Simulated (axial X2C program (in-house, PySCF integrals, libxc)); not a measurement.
## Relativistic diatomic calculation, with input and output: AlMg

- system: AlMg, single determinant with M_S = 1/2 and |Λ| = 0 (not the lowest found).
- method: PBE0, spin-free X2C-1e, Al dyall-v3z, Mg dyall-cv3z (cores contracted) (axial X2C program (in-house, PySCF integrals, libxc))

Results in brief:

- outcome: converged
- largest ⟨S²⟩ along the curve: 0.78
- hardware: 1 thread of Intel Xeon (Granite Rapids), 64 GiB of memory available, shared host
- wall time: 1.3 s

Notes:

To bear in mind: 9 of the 10 points asked for were kept.

Input:
```
{"zs": [13, 12], "q": 0, "bas": ["dyall-v3z", "dyall-cv3z"], "levels": ["PBE0", "HF", "LDA"], "cc": true, "r0": 2.65, "thr": -2.0, "nmax": 90, "npts": 10, "nst": 2, "ntry": 6}
```

The line is the task of a batch: nuclear charges, charge, bases, the levels to run, a first guess of the distance and further settings. This report covers PBE0 without spin-orbit coupling. The log is that of the reference distance 2.903 Å, started from orbitals converged before.

The run was one of a batch that the task file lists, launched with:
```bash
python <driver script> task.json out
```

Output:
```
spin-free X2C-1e  PBE0
basis functions 133  fitting functions 616  grid points 4363
iter        total energy     max residual
   1       -442.983286887     1.18e-05
   2       -442.983286895     5.59e-06
   3       -442.983286897     2.97e-06
converged
one-electron -674.14590297  Coulomb 237.65528584  exact exchange -8.54121054  xc functional -26.38812643  nuclear repulsion 28.43666721
```

The points of the curve:

| R (Å) | E (hartree) | dipole (D; origin at the first atom, positive when the second is positive) | highest filled (eV) | lowest empty (eV) |
| --- | --- | --- | --- | --- |
| 2.526 | −442.963099 | −0.79 | −3.54 | −2.72 |
| 2.642 | −442.972356 | −0.89 | −3.56 | −2.62 |
| 2.729 | −442.977256 | −0.97 | −3.57 | −2.55 |
| 2.816 | −442.980802 | −1.05 | −3.59 | −2.50 |
| 2.903 | −442.983287 | −1.13 | −3.60 | −2.45 |
| 3.005 | −442.985145 | −1.21 | −3.62 | −2.40 |
| 3.106 | −442.986169 | −1.28 | −3.64 | −2.36 |
| 3.237 | −442.986631 | −1.36 | −3.67 | −2.33 |
| 3.397 | −442.986365 | −1.43 | −3.71 | −2.29 |

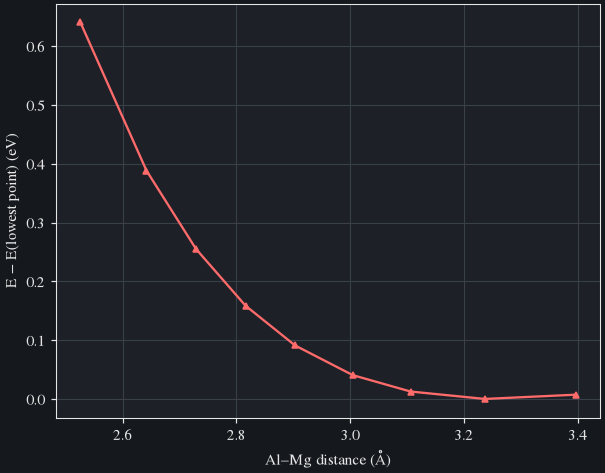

Energy at 9 bond lengths, for one set of occupations held fixed; the line joins the points. The lowest point is at 3.24 Å; the points are too few or too rough near it for spectroscopic constants. The lowest point lies 0.25 eV below Al + Mg.

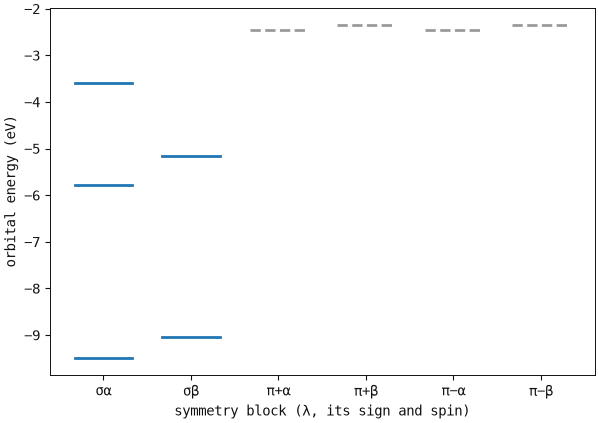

Orbital energies near the frontier at 2.90 Å, filled (solid) and empty (dashed); a label such as π−α means λ = −1 and α spin. The highest filled orbital (σα; 37 % Mg p, 36 % Al p) lies at −3.60 eV, the lowest empty one (π+α; 77 % Al p, 20 % Mg p) at −2.45 eV.
